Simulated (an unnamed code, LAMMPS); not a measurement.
# Aqueous H3O+ and Cl-, 1.7 mol of acid per kg of water at 280 K (208 atoms): cheaper and dearer calculations compared, part 3 of 4

Aim: see how far forces, energy, pressure and gap of aqueous H3O+ and Cl-, 1.7 mol of acid per kg of water at 280 K (208 atoms) move when the settings change, and what each change costs. A setting counts as converged where the r.m.s. difference of forces stays under 1 % of the r.m.s. force.

unnamed code; Kohn-Sham DFT, PBE+D3(BJ), PAW (set soft_2), plane waves.

The cell: 68 O, 138 H and 2 Cl. The network of contacts between molecules at the start is that of the classical potential that made the cell. The density was typed from a rule of thumb and may lie off the real one at this temperature. Only the Γ point is sampled in the main run, in a cell whose shortest periodic width is 13 Å.

So far. Step 8 (Functional PBE0+D3(BJ)): Forces differ from the reference by 354 meV/Å r.m.s., 68 % of their size; the pressure by -2.2 GPa and the gap by +2.6 eV. It took 8.9 min and 16 cycles; the reference's time can't be set against it, since the two runs asked for unlike analyses. Step 9 (Support functions high): Forces differ from the reference by 12 meV/Å r.m.s., 2.4 % of their size, over a tolerance of 1 %; the energy by -6.0 meV/atom and the pressure by -0.080 GPa.

**10. Cutoff 350 eV**

The basis is cut, and this run measures the price in accuracy. It goes from 420 to 350 eV.

This step: Kohn-Sham DFT, PBE+D3(BJ), PAW (set soft_2), plane waves (unnamed code).

The input, input.yaml:

```yaml
crystal:
  lattice:
    - [12.79881, 0.0, 0.0]
    - [0.0, 12.79881, 0.0]
    - [0.0, 0.0, 12.79881]
  atoms:
    [... the 208 atom lines of step 3 ...]
kpoints:
  mp_grid: { grid: [1, 1, 1] }
hamiltonian:
  xc: pbe
  dispersion: d3bj
scf:
  occupations: { method: fixed }
output:
  forces: true
  stress: true
  populations: true
  dos:
    method: { smearing: { sigma: 0.15 } }
    de: 0.1
    projected: { site_lists: { Cl: [Cl], H: [H], O: [O] } }
  eigenvalues: true
basis:
  ecutwfc: "350 eV"
```

The run is started by

```sh
> dft run input.yaml --threads 4 --pin off --max-ram 15872MiB --backend cpu --events-out ev --progress --plain --runs-dir out
```

Numbers of over 12 decimals in the logs are rounded to 6 here.

Log:

```text
Warning: basis.ecutwfc = 350 eV is below the records' recommended 420 eV, and the density's cutoff is lower with it unless basis.ecutrho_ratio is high enough to keep the records' density cutoff: compare with a run at a higher cutoff
[...]
Crystal: 208 atoms, lattice volume = 2096.567 Å³
Basis set: ecut = 350 eV, 31343 PW (Γ), exchange–correlation on 160×160×160 points (8 copies of the dense FFT grid, shifted against one another)
Bands: 488, of which v1, the nominal top of the filled ones, is band 280 counted from 1 (279 counted from 0)
Symmetry: 1 space group operations
[...]
k-points: 1
[...]
SCF iter   1: F=—  HF=-42964.932643 eV  |F-HF|=—  |Δ(HF+E_count)|=         —  Δρ=5.29e-3  dr2=2.67e-1  ethr=1.77e-3  ⟨swp⟩=4.0  Hψ=1752  notcnv=0  defer=205
[...]
SCF iter   8: F=—  HF=-42964.807866 eV  |F-HF|=—  |Δ(HF+E_count)|=   7.74e-7  Δρ=5.14e-6  dr2=4.14e-7  ethr=2.43e-10  ⟨swp⟩=2.0  Hψ=567  notcnv=0  defer=201
SCF iter   9: F=-42964.807866 eV  HF=-42964.807866 eV  |F-HF|=3.38e-9  |Δ(HF+E_count)|=   1.19e-8  Δρ=1.19e-6  dr2=2.70e-8  ethr=1.79e-11  ⟨swp⟩=14.0  Hψ=3813  notcnv=0
SCF 1 converged in 9 iterations: F = -42964.807866 eV  dr2 = 2.70e-8
[...]
SCF converged after 9 iterations
Free energy (F): -42964.807866 eV
[...]
Internal energy: -42964.807866 eV  (E = F + TS)
E sigma→0 (E₀):  -42964.807866 eV
Fermi energy:    -2.012099 eV
[...]
Σ components = -42964.807866   (vs F -42964.807866, Δ=0.00e0)
--- Forces (eV/Å), atoms counted from 1 ---
  atom   1  O     -0.30721124     1.19809106    -1.31080310
  atom   2  H      0.55665835     0.26798893     0.39785282
  atom   3  H     -0.21603328    -1.73785268     1.51446560
  atom   4  H      0.44014129    -0.48222464    -0.46982991
[...]
atom 208  Cl     0.14524301    -0.22544781     0.32670617
  max |Σ_I F_I| component: 3.65e-5 eV/Å
--- Stress (GPa, compression-positive) ---
       -2.490545      -0.131095      -0.012333
       -0.131095      -2.701317      -0.006923
       -0.012333      -0.006923      -2.420333
  P = ⅓ Tr σ = -2.5374 GPa (-25.374 kbar)
--- Band table (eV) ---
[...]
--- Löwdin populations: 208 sites ---
  site symbol       q [e]
     0      O      6.4919
     1      H      0.5670
     2      H      0.5726
[...]
207     Cl      7.4737
  spilling = 0.010671 (of n_electrons = 560.000000)
```

Elapsed: 24 s, on 4 threads of Intel Xeon 6975P-C (Granite Rapids), shared host; peak memory 2.4 GiB.

The program notes that the cutoff lies under the one recommended for these potentials.

Forces differ from the reference by 9.2 meV/Å r.m.s., 1.8 % of their size, over a tolerance of 1 %; the energy by +36 meV/atom, the pressure by +0.078 GPa and the gap by -0.0096 eV.

**11. Functional HSE06+D3(BJ)**

HSE06 mixes in a quarter of exact exchange at short range, which counters self-interaction, at a higher cost. Besides, the parameters of the dispersion term change with the functional.

This step: Kohn-Sham DFT, HSE06+D3(BJ), PAW (set soft_2), plane waves (unnamed code).

input.yaml, as its differences from that of step 10:

```diff
@@ -10,3 +10,3 @@
 hamiltonian:
-  xc: pbe
+  xc: hse06
   dispersion: d3bj
@@ -23,3 +23 @@
   eigenvalues: true
-basis:
-  ecutwfc: "350 eV"
```

Log:

```text
[...]
Crystal: 208 atoms, lattice volume = 2096.567 Å³
Basis set: ecut = 420 eV, 40843 PW (Γ), exchange–correlation on 180×180×180 points (8 copies of the dense FFT grid, shifted against one another)
Bands: 488, of which v1, the nominal top of the filled ones, is band 280 counted from 1 (279 counted from 0)
Symmetry: 1 space group operations
[...]
k-points: 1
[...]
SCF iter   1: F=—  HF=-42970.825213 eV  |F-HF|=—  |Δ(HF+E_count)|=         —  Δρ=2.77e-3  dr2=2.13e-1  ethr=1.77e-3  ⟨swp⟩=9.0  Hψ=2744  notcnv=0
[...]
SCF iter   4: F=-42970.685839 eV  HF=-42970.687402 eV  |F-HF|=1.56e-3  |Δ(HF+E_count)|=   7.06e-3  Δρ=2.90e-4  dr2=1.29e-3  ethr=1.25e-6  ⟨swp⟩=3.0  Hψ=1290  notcnv=0
SCF 1 stopped early in 4 iterations: F = -42970.685839 eV  dr2 = 1.29e-3
[...]
Exchange kernel: α = 0.2500, screened, ω = 0.2079 Å⁻¹, Wigner–Seitz truncation, v(0) = 997.6905 eV·Å³, q-mesh 1×1×1, nearest image of the exchange supercell L = 12.80 Å, pair-density grid 64×64×64, without the augmentation charges, whose exchange is taken in its separable form (sized by the pseudopotential files, [...]
Frozen-core exchange: fock
SCF iter   1: F=—  HF=-42960.651439 eV  |F-HF|=—  |Δ(HF+E_count)|=         —  Δρ=5.60e-3  dr2=4.53e-1  ethr=2.30e-6  ⟨swp⟩=11.0  Hψ=2654  notcnv=0
[...]
SCF iter   5: F=—  HF=-42960.661186 eV  |F-HF|=—  |Δ(HF+E_count)|=   1.78e-3  Δρ=1.66e-4  dr2=4.57e-4  ethr=6.03e-8  ⟨swp⟩=6.0  Hψ=1621  notcnv=0
SCF iter   6: F=-42960.661040 eV  HF=-42960.661056 eV  |F-HF|=1.65e-5  |Δ(HF+E_count)|=   1.30e-4  Δρ=4.35e-5  dr2=4.85e-5  ethr=6.03e-8  ⟨swp⟩=3.0  Hψ=1459  notcnv=0
SCF 2 stopped early in 6 iterations: F = -42960.661040 eV  dr2 = 4.85e-5
[...]
hybrid outer 1: dexx = +1.763e-1 eV, tail = 2.57e-4 eV
[...]
Frozen-core exchange: fock
SCF iter   1: F=—  HF=-42960.659383 eV  |F-HF|=—  |Δ(HF+E_count)|=         —  Δρ=2.66e-5  dr2=6.86e-6  ethr=2.29e-7  ⟨swp⟩=7.0  Hψ=1238  notcnv=0
[...]
SCF iter   5: F=-42960.659387 eV  HF=-42960.659387 eV  |F-HF|=1.25e-9  |Δ(HF+E_count)|=   1.14e-8  Δρ=4.08e-7  dr2=5.14e-9  ethr=7.72e-12 (applied; sched 5.90e-12)  ⟨swp⟩=3.0  Hψ=1309  notcnv=0
SCF 3 converged in 5 iterations: F = -42960.659387 eV  dr2 = 5.14e-9
[...]
Free energy (F): -42960.659387 eV
Frozen-core exchange: fock
[...]
Internal energy: -42960.659387 eV  (E = F + TS)
E sigma→0 (E₀):  -42960.659387 eV
Fermi energy:    -3.459486 eV
[...]
Σ components = -42960.659387   (vs F -42960.659387, Δ=7.28e-12)
--- Forces (eV/Å), atoms counted from 1 ---
  atom   1  O      0.18053873     0.77041404    -1.23443492
  atom   2  H      0.56753779     0.60486724     0.82508186
  atom   3  H     -0.19489196    -1.43437241     1.09972764
  atom   4  H     -0.03848809    -0.74774127    -0.55734172
[...]
atom 208  Cl     0.15237126    -0.21487388     0.34300467
  max |Σ_I F_I| component: 6.62e-4 eV/Å
--- Stress (GPa, compression-positive) ---
       -4.652002      -0.179101       0.109473
       -0.179101      -4.858338       0.086485
        0.109473       0.086485      -4.657293
  P = ⅓ Tr σ = -4.7225 GPa (-47.225 kbar)
--- Band table (eV) ---
[...]
--- Löwdin populations: 208 sites ---
  site symbol       q [e]
     0      O      6.4989
     1      H      0.5516
     2      H      0.5607
[...]
207     Cl      7.5128
  spilling = 0.010851 (of n_electrons = 560.000000)
```

The job ended after 8.9 min (4 threads; peak memory 7.5 GiB).

Forces differ from the reference by 353 meV/Å r.m.s., 68 % of their size; the pressure by -2.1 GPa and the gap by +1.9 eV. It took 8.9 min and 15 cycles; the reference's time can't be set against it, since the two runs asked for unlike analyses.

Read from the output:

| Quantity | Value |
| --- | --- |
| free energy | -42960.6594 eV |
| free energy per atom | -206.5416 eV/atom |
| SCF cycles | 15 |
| pressure | -4.723 GPa |
| r.m.s. force component | 0.7915 eV/Å |
| longest force | 2.093 eV/Å |
| Fermi energy | -3.459 eV |
| gap (highest filled to lowest empty level) | 5.804 eV |
| spilling of the projection | 0.01085 |

Length of the force by element and coordination:

```
element  coordination  atoms  mean length of the force (eV/Å)  spread  least   most
     Cl           all      2                            0.394  0.0382  0.356  0.432
      H           all    138                             1.43    0.33  0.757   2.09
      O           all     68                             1.11   0.336  0.253   2.02
      O             2     66                             1.10   0.331  0.253   2.02
      O             3      2                             1.57   0.109   1.47   1.68
```

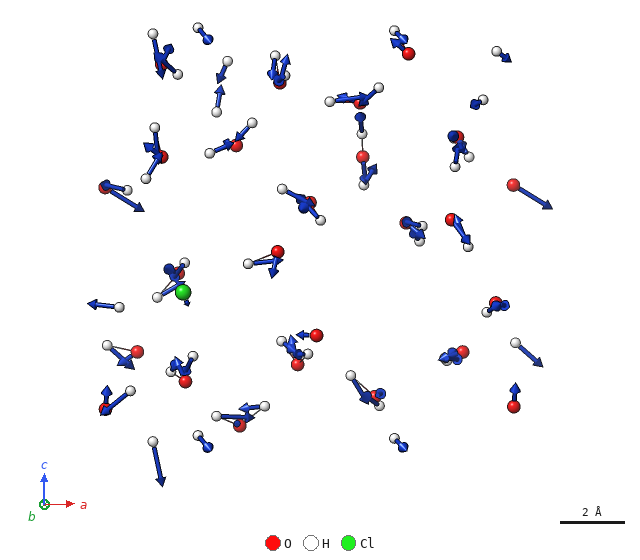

Forces as arrows; the longest in the cell is 2.09 eV/Å. Drawn is a slice 4 Å thick, seen along the normal of the ac plane. Bonds to atoms that aren't drawn are left out.

Löwdin charges by element and coordination (they lack the spilled electrons, 0.029 e an atom on average):

```
element  coordination  atoms  mean charge (e)  spread   least    most
     Cl           all      2           -0.539   0.026  -0.565  -0.513
      H           all    138            0.399  0.0138   0.365   0.448
      O           all     68           -0.705  0.0412  -0.754  -0.499
      O             2     66           -0.711  0.0218  -0.754  -0.655
      O             3      2           -0.503  0.0041  -0.507  -0.499
```

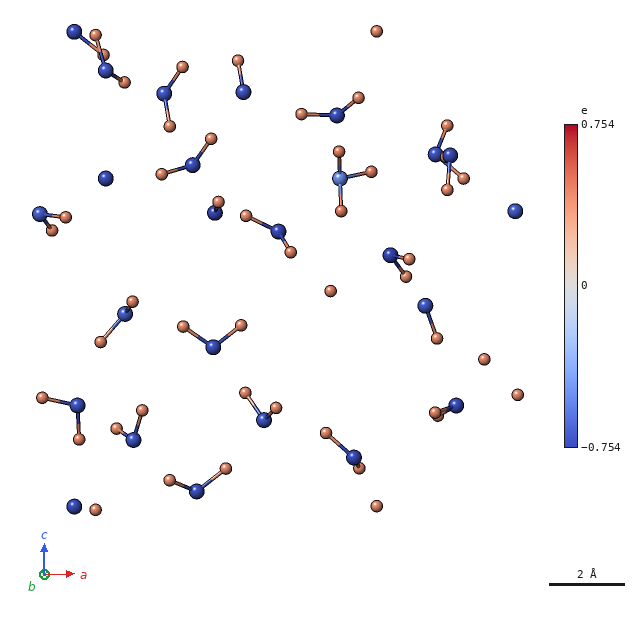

Atoms coloured by Löwdin charge. Drawn is a slice 4 Å thick, seen along the normal of the ac plane. Bonds to atoms that aren't drawn are left out.

Density of states as counts of states in windows of 1 eV (from the Fermi level), total and the larger projections:

```
from (eV)  to (eV)  total   O p   H s
      -18      -15    0.0   0.0   0.0
      -15      -14    3.9   0.0   0.2
      -14      -13    0.1   0.0   0.0
      -13      -10    0.0   0.0   0.0
      -10       -9    1.4   1.0   0.4
       -9       -8   15.2  10.7   4.2
       -8       -7   58.9  40.5  17.1
       -7       -6   58.2  40.6  16.6
       -6       -5    8.3   6.0   2.0
       -5       -4   31.2  24.6   3.2
       -4       -3   49.5  40.5   3.7
       -3       -2   53.0  46.4   2.1
       -2       -1   87.8  78.2   0.5
       -1        0   54.7  52.1   0.2
        0        1    1.6   1.6   0.0
        1        5    0.0   0.0   0.0
```

With fixed occupations the program's Fermi level is the highest filled level; weight inside the gap is the broadening of levels at its edges.

Between -24 and -18 eV lie 136 more states.

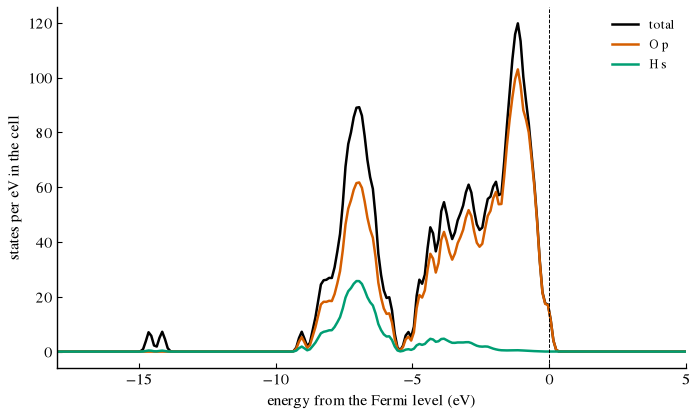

Total and projected density of states, with the broadening of the input.

The levels nearest the highest filled one (over half full), pooled over k-points and spins:

```
level less the highest filled one (eV)  occupation
                                -0.413           2
                                -0.388           2
                                -0.312           2
                                -0.196           2
                               -0.0403           2
                                     0           2
                                  5.80           0
                                  6.82           0
                                  7.04           0
                                  7.20           0
                                  7.24           0
                                  7.34           0
```

**12. Cost against change**

Differences are against the plane-wave reference (Kohn-Sham DFT, PBE+D3(BJ), PAW (set soft_2), plane waves), whose r.m.s. force component is 0.521 eV/Å. Energies are set beside the reference only for runs with its functional, potentials and electron count. The program adds a Pulay correction for the finite basis to its stress, so pressure follows the cutoff otherwise than in a code without one. Times are for 4 threads of Intel Xeon 6975P-C (Granite Rapids), shared host. The reference's time includes ELF and grids, which some other runs skip.

```
                     run  Δ force, r.m.s. (meV/Å)  share of r.m.s. force (%)  Δ energy (meV/atom)  Δ pressure (GPa)  Δ gap (eV)  cycles     time  host memory (GiB)
               reference                        -                          -                    -                 -           -       9     31 s                3.0
            k-mesh 2×2×2                    0.386                      0.074               -0.226            5.0e-4     -0.0017       9  4.4 min                 12
support functions medium                     12.4                       2.38                -5.93            -0.078     -1.0e-4      12  2.9 min                3.9
           cutoff 500 eV                     5.84                       1.12                -3.94           -0.0336       0.001       9     38 s                3.7
           accuracy high                    0.006                     0.0012                    0                 0           0      11     33 s                3.2
  functional PBE0+D3(BJ)                      354                       67.9                    -             -2.21        2.65      16  8.9 min                7.5
  support functions high                     12.3                       2.36                -6.01           -0.0801      7.0e-4      19   11 min                 13
           cutoff 350 eV                     9.24                       1.77                 35.5            0.0784     -0.0096       9     24 s                2.4
 functional HSE06+D3(BJ)                      353                       67.7                    -             -2.11        1.87      15  8.9 min                7.5
```

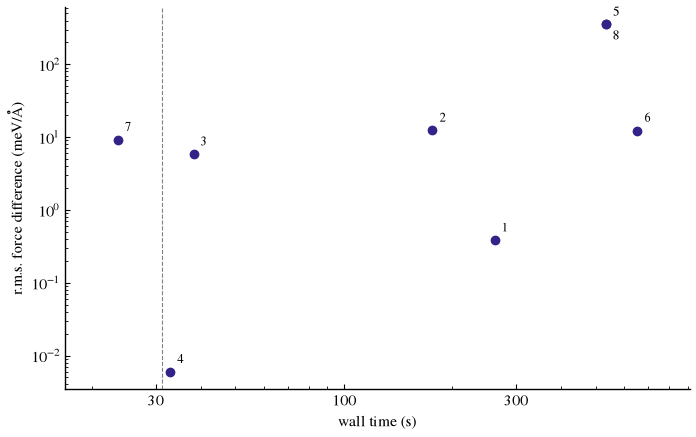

Force difference from the reference against wall time; the dashed line marks the reference's time. Points: 1 k-mesh 2×2×2; 2 support functions medium; 3 cutoff 500 eV; 4 accuracy high; 5 functional PBE0+D3(BJ); 6 support functions high; 7 cutoff 350 eV; 8 functional HSE06+D3(BJ).

**13. The reference in detail**

With the settings judged, the reference run is read for its physics.

Neighbours are counted within 1.21 Å (H-O).

Length of the force by element and coordination:

```
element  coordination  atoms  mean length of the force (eV/Å)  spread  least   most
     Cl           all      2                            0.384  0.0389  0.345  0.422
      H           all    138                            0.925   0.320  0.268   2.33
      O           all     68                            0.667   0.316  0.135   1.81
      O             2     66                            0.637   0.266  0.135   1.38
      O             3      2                             1.67   0.140   1.53   1.81
```

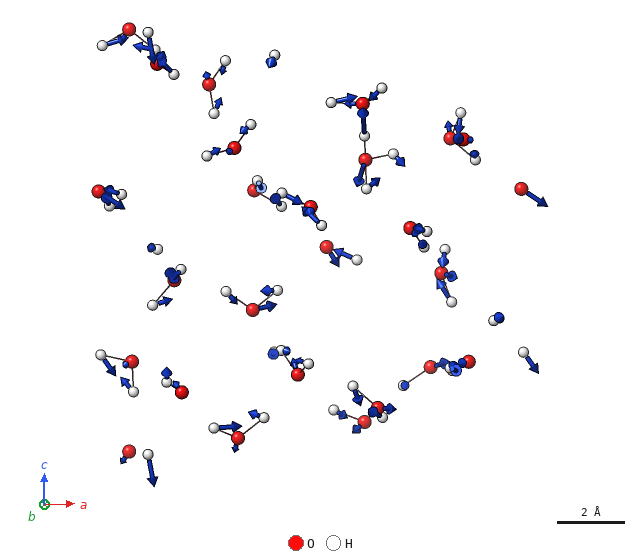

Forces as arrows; the longest in the cell is 2.33 eV/Å. Drawn is a slice 4 Å thick, seen along the normal of the ac plane. Bonds to atoms that aren't drawn are left out.

Löwdin charges by element and coordination (they lack the spilled electrons, 0.029 e an atom on average):

```
element  coordination  atoms  mean charge (e)  spread   least    most
     Cl           all      2           -0.501  0.0267  -0.527  -0.474
      H           all    138            0.389  0.0134   0.357   0.431
      O           all     68           -0.685  0.0405  -0.736  -0.487
      O             2     66           -0.691  0.0225  -0.736  -0.632
      O             3      2           -0.491  0.0035  -0.494  -0.487
```

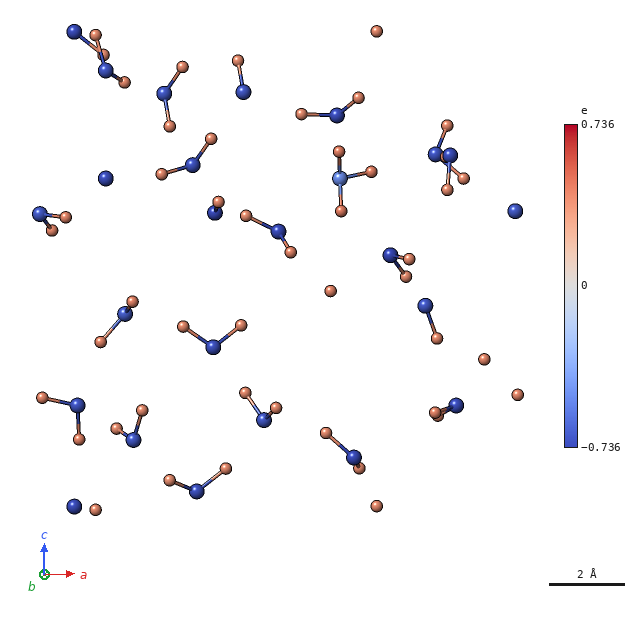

Atoms coloured by Löwdin charge. Drawn is a slice 4 Å thick, seen along the normal of the ac plane. Bonds to atoms that aren't drawn are left out.

Density of states as counts of states in windows of 1 eV (from the Fermi level), total and the larger projections:

```
from (eV)  to (eV)  total   O p   H s
      -14      -13    3.6   0.0   0.2
      -13      -10    0.0   0.0   0.0
      -10       -9    0.1   0.1   0.0
       -9       -8   13.7   9.6   3.8
       -8       -7   56.1  38.4  16.5
       -7       -6   63.1  43.8  18.2
       -6       -5    8.5   6.1   2.2
       -5       -4   28.9  22.3   3.0
       -4       -3   51.4  41.4   3.9
       -3       -2   54.7  46.8   2.3
       -2       -1   88.4  77.8   0.6
       -1        0   52.9  51.9   0.2
        0        1    2.2   2.2   0.0
        1        3    0.0   0.0   0.0
        3        4    1.4   0.1   0.9
        4        5    2.3   0.2   1.4
```

With fixed occupations the program's Fermi level is the highest filled level; weight inside the gap is the broadening of levels at its edges.

Between -22 and -14 eV lie 136 more states.

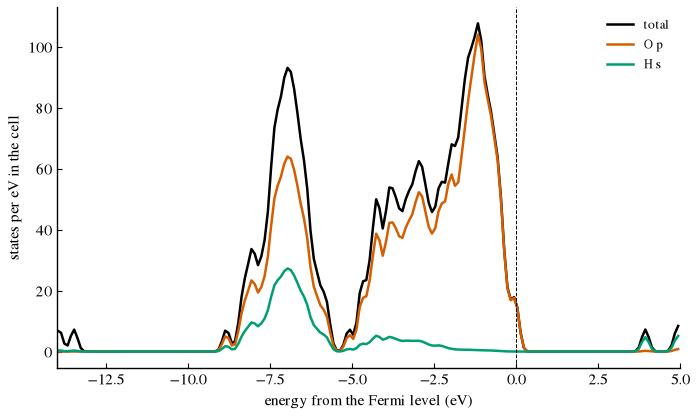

Total and projected density of states, with the broadening of the input.

The levels nearest the highest filled one (over half full), pooled over k-points and spins:

```
level less the highest filled one (eV)  occupation
                                -0.435           2
                                -0.408           2
                                -0.308           2
                                -0.178           2
                               -0.0237           2
                                     0           2
                                  3.93           0
                                  4.91           0
                                  5.14           0
                                  5.28           0
                                  5.34           0
                                  5.44           0
```

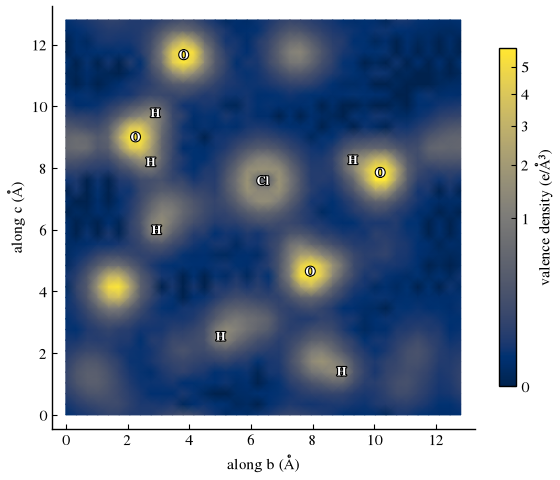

Valence density in the bc plane at fractional x = 0.188, with atoms of H and O and Cl within 0.2 Å of it. It is the smooth field of the valence electrons, not physical close to the nuclei. The map starts off the cell's origin, so that atoms lie inside it. The colour scale is stretched toward low values.

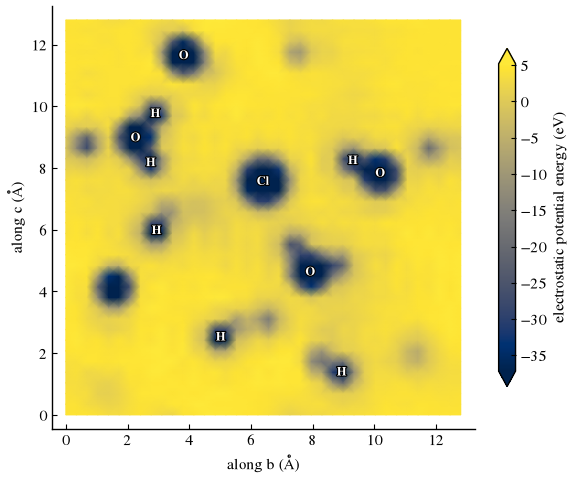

Electrostatic potential energy in the bc plane at fractional x = 0.188, with atoms of H and O and Cl within 0.2 Å of it. With pseudopotentials it is smooth inside the atoms' cores, unlike the true potential. The map starts off the cell's origin, so that atoms lie inside it.

Mean Löwdin charges: Cl -0.50, H +0.39, O -0.69 e (they miss 1.1 % of the electrons, so they add up to more than the cell's charge). The largest share in the top eV of filled states is O p (99 % of the projected weight), and in the lowest eV of empty states H s (70 % of the projected weight).

[end of part 3 of 4]

[Logs are printed without paths, hosts, clocks, repeated set-up lines and the standing remarks that a program may print on its own settings, such as how far it seeks lower states.]

[Hosts, paths, dates, database ids (printed as entryN), source tags and the programs' standing remarks are cut or masked in the printed files.]
